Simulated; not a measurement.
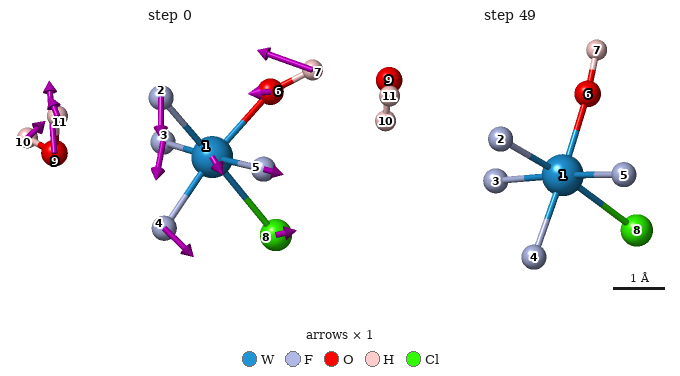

The structure of WH₃O₂ClF₄ before (left) and after (right) a relaxation, at one scale. The purple arrows give the displacements, at their true length.

A ball-and-stick model, seen from a free direction.

The run was meant to prepare an end point of a later path (reaction) calculation, from a guessed geometry; whether the relaxed structure still is that end point isn't judged here.

Method: RHF/def2-SVP.

Input
```yaml
crystal:
  periodic: [false, false, false]
  atoms:
    - { symbol: W, position_ang: [-0.018591, -0.194379, -0.046589] }
    - { symbol: F, position_ang: [0.065623, 0.045483, 1.785994] }
    - { symbol: F, position_ang: [1.803212, -0.200975, -0.197652] }
    - { symbol: F, position_ang: [-0.265099, 1.593052, -0.322124] }
    - { symbol: F, position_ang: [-1.857927, -0.250258, 0.131866] }
    - { symbol: O, position_ang: [-0.040898, -1.995489, 0.13908] }
    - { symbol: H, position_ang: [-0.454539, -2.846206, 0.098564] }
    - { symbol: Cl, position_ang: [-0.200448, -0.415866, -2.345673] }
    - { symbol: O, position_ang: [1.772923, 1.936817, 1.440619] }
    - { symbol: H, position_ang: [2.712895, 1.877856, 1.521798] }
    - { symbol: H, position_ang: [1.41635, 1.610565, 2.279118] }
basis:
  gaussian: { orbitals: def2-SVP }
hamiltonian:
  xc: hf
relax:
  f_tol: 0.03
  max_steps: 50
output:
  orbitals: {}
```

Command:
```bash
dft run input.yaml --threads 4 --pin off --max-ram 5120MiB --backend cpu --events-out ev --progress --plain --runs-dir out
```

Question: What changed between the two?

Answer: The relaxation stopped without meeting its thresholds, so the last structure isn't shown to be converged. It used up its limit of 50 steps. The largest move after the best rigid fit is that of O9, 1.52 Å. By element the largest moves are O 1.52 Å, H 1.22 Å, F 0.90 Å, W 0.45 Å, Cl 0.43 Å. Some distances before and after: W1–O9 3.156 → 3.991 Å, W1–Cl8 2.317 → 2.296 Å, W1–O6 1.811 → 1.795 Å, W1–F5 1.849 → 1.834 Å. Bond angles that change, for instance: W1–O6–H7 153.5° → 174.8°, F3–W1–F4 97.2° → 86.9°, F4–W1–O6 171.1° → 177.6°. The energy falls by 27.2 kJ/mol in 37 accepted moves (49 points after the start). The largest force component goes from 1.3 to 0.83 eV/Å. The line search rejected the trial steps at points 3, 7, 9, 13, 15, 20, 23, 27 and more of the run, counted from 0.

Limits of the set-up: Hartree-Fock leaves out electron correlation.

Run time: the run behind this (11 atoms in its input) lasted 95 s of wall time on 4 threads of Intel Xeon at 2.6 GHz (Ice Lake), with a peak memory of 0.47 GiB. The host was shared with other jobs. The program was a development build.
